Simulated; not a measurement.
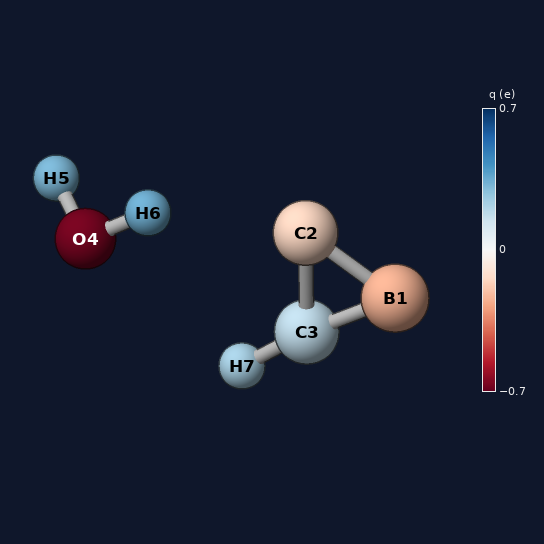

Atoms are coloured by their Mulliken charges. The computed structure is the end point of a PBE0-D4/def2-TZVP optimisation. No frequency run is at hand to confirm it as a minimum. Level of theory: RKS PBE0-D4/def2-TZVP.

List the Mulliken charges.

```
atom  value (e)
  B1      −0.24
  C2      −0.14
  C3       0.17
  O4      −0.67
  H5       0.31
  H6       0.33
  H7       0.23
```

Mulliken values depend strongly on the basis set and can even reverse the polarity of a bond.

Run time: a run of the PBE0-D4/def2-TZVP calculation behind this (7 atoms in its input) took 91 s (wall time) on 2 threads of Arm Neoverse V1. The host was shared, so the time is rough. The program was a development build.
